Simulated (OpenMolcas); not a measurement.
# C2H5F (SMILES CCF): CISD/pc-1 (electric field -0.005 a.u., field axis x)

Aim: the energy difference between two shapes of C2H5F at CISD/pc-1 (electric field -0.005 a.u., field axis x), from 2 runs. 

The calculation is run with OpenMolcas 26.06.

3 further runs of the same task are left out: 1 that didn't finish, 2 set aside as unsound or not needed.

### Step 1. Starting point

C2H5F has 8 atoms, charge 0, and is taken as a singlet. As SMILES, `CCF`. Geometry: relaxed at PBE0-D4/def2-TZVP.

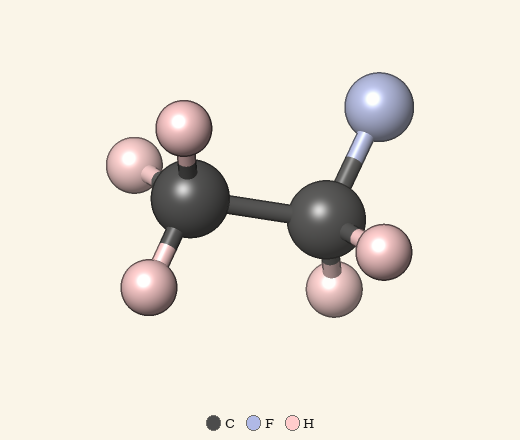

Viewed from a chosen angle; carbon dark grey, fluorine light blue, hydrogen pink.

### Step 2. A single-point energy at CISD/pc-1 (electric field -0.005 a.u., field axis x)

run.inp reads:

```
* C2H5F CISD
>>> EXPORT MOLCAS_PRINT=2

&gateway
 coord
 8
 angstrom
 C       -0.431700       0.566900      -0.264600
 C        0.378400      -0.599100       0.230500
 F        1.663300      -0.186400       0.546500
 H       -1.443900       0.237400      -0.512600
 H        0.018600       0.998500      -1.160400
 H       -0.500300       1.343000       0.499800
 H        0.464000      -1.381500      -0.529800
 H       -0.056300      -1.036000       1.134800
 basis=pc-1
 group=NoSym

&seward

&ffpt
 dipole
 X 0.005

&scf
 prorbitals=1 2

&motra
 frozen=3

&guga
 electrons=20
 spin=1
 inactive=10
 active=0
 ciall=1

&cpf
 sdci
```

Run with:

```console
export MOLCAS_MEM=1860
pymolcas run.inp > run.log
```

The log of the run:

```text
--- Start Module: gateway ---
[...]
--- Stop Module: gateway /rc=_RC_ALL_IS_WELL_ ---
[...]
      Basis functions           67
[...]
       Convergence after  10 Iterations
[...]
::    Total SCF energy                               -178.0376374822
[...]
      Total spin, S                                     0.0000000000
[...]
      *** WARNING: Default frozen orbitals is overwritten by user input.
      *** Default values:   3
[...]
--- Start Module: guga ---
[...]
--- Stop Module: guga /rc=_RC_ALL_IS_WELL_ ---
--- Start Module: cpf ---
[...]
      Active orbitals                            0       0
[...]
      Spin quantum number                      0.0
[...]
     FINAL CI ENERGY          -178.48845702
     FINAL CORRELATION ENERGY   -0.45081954  REFERENCE ENERGY    -178.03763748
[...]
     REL. CI ENERGY           -178.48845702
[...]
      Total electronic charge=   26.000000
      Total            charge=    0.000000
[...]
      Dipole Moment (debye):
      Origin of the operator (angstrom)=    0.6127   -0.0784    0.1957
                   X= -2.2847E+00               Y= -4.6726E-01               Z= -5.2941E-01           Total=  2.3913E+00
      Quadrupole Moment (debye*angstrom):
[...]
--- Stop Module: cpf /rc=_RC_ALL_IS_WELL_ ---
[...]
```

It took 7.5 s on 1 thread of Arm Neoverse V1, shared host; peak memory 0.41 GiB.

### Step 3. The distorted shape

run.inp reads:

```
* C2H5F CISD
&GATEWAY
Coord
8
angstrom
C       -0.414137       0.556865      -0.283952
C        0.405316      -0.526989       0.198743
F        1.572223      -0.182674       0.538881
H       -1.626396       0.346594      -0.685407
H        0.038378       1.033263      -1.187603
H       -0.368933       1.349055       0.430517
H        0.437150      -1.473965      -0.275143
H        0.085802      -1.124387       1.127311
Basis=pc-1
Group=NoSym
&SEWARD
&FFPT
Dipole
X 0.005
&SCF
PrOrbitals=1 2
&MOTRA
Frozen=3
&GUGA
Electrons=20
Spin=1
Inactive=10
Active=0
CIAll=1
&CPF
SDCI
```

Run with:

```console
export MOLCAS_MEM=1860
pymolcas run.inp > run.log
```

The log of the run:

```text
--- Start Module: gateway ---
[...]
--- Stop Module: gateway /rc=_RC_ALL_IS_WELL_ ---
[...]
      Basis functions           67
[...]
       Convergence after  10 Iterations
[...]
::    Total SCF energy                               -177.9709951676
[...]
      Total spin, S                                     0.0000000000
[...]
      *** WARNING: Default frozen orbitals is overwritten by user input.
      *** Default values:   3
[...]
--- Start Module: guga ---
[...]
--- Stop Module: guga /rc=_RC_ALL_IS_WELL_ ---
--- Start Module: cpf ---
[...]
      Active orbitals                            0       0
[...]
      Spin quantum number                      0.0
[...]
     FINAL CI ENERGY          -178.42189047
     FINAL CORRELATION ENERGY   -0.45089530  REFERENCE ENERGY    -177.97099517
[...]
     REL. CI ENERGY           -178.42189047
[...]
      Total electronic charge=   26.000000
      Total            charge=    0.000000
[...]
      Dipole Moment (debye):
      Origin of the operator (angstrom)=    0.5895   -0.0620    0.1795
                   X= -1.6095E+00               Y= -2.2986E-01               Z= -5.7169E-01           Total=  1.7234E+00
      Quadrupole Moment (debye*angstrom):
[...]
--- Stop Module: cpf /rc=_RC_ALL_IS_WELL_ ---
[...]
```

It took 7.5 s on 1 thread of Arm Neoverse V1, shared host; peak memory 0.41 GiB.

### Step 4. Outcome

Level: CISD/pc-1 (electric field -0.005 a.u., field axis x), 3 core orbitals frozen.

| quantity | value |
| --- | --- |
| first shape: total energy | -178.48846 Eh |
| first shape: dipole moment (mean-field density) | 2.55 D |
| first shape: HOMO–LUMO gap (Hartree–Fock orbitals) | 18.12 eV |
| first shape: correlation energy (3 core orbitals frozen) | -450.8 mEh |
| distorted shape: total energy | -178.42189 Eh |
| distorted shape: dipole moment (mean-field density) | 1.81 D |
| distorted shape: HOMO–LUMO gap (Hartree–Fock orbitals) | 16.34 eV |
| distorted shape: correlation energy (3 core orbitals frozen) | -450.9 mEh |
| energy change with the atoms displaced | 1.811 eV |

**Reading.** With the atoms displaced the energy rises by 1.81 eV (42 kcal/mol). The first shape isn't relaxed at this level, so the change isn't measured from a minimum. Mulliken charges (first shape) of the mean-field density run from -0.47 on F3 to +0.24 on C2; they depend strongly on the basis. Mulliken charges (distorted shape) of the mean-field density run from -0.37 on F3 to +0.24 on C2.
